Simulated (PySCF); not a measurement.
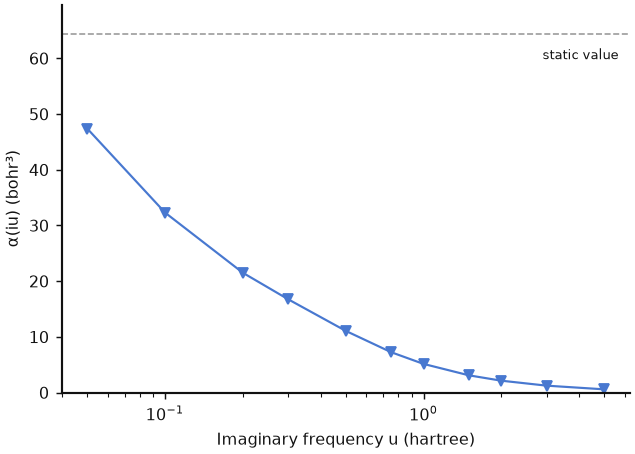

Dipole polarisability at imaginary frequency of Te⁺ ([Kr] 4d¹⁰ 5s 5p³ 5d). Coupled response at the PBE level; PySCF, def2-QZVPPD with a 28-electron core potential, unrestricted single determinants, no spin-orbit coupling.

> Give the static polarisability, its fall-off and C₆.

The static dipole polarisability is 64.4 bohr³; α(iu) falls to half of it near u = 0.10 hartree. The Casimir–Polder integral gives C₆ = 412 hartree bohr⁶ for two such species.
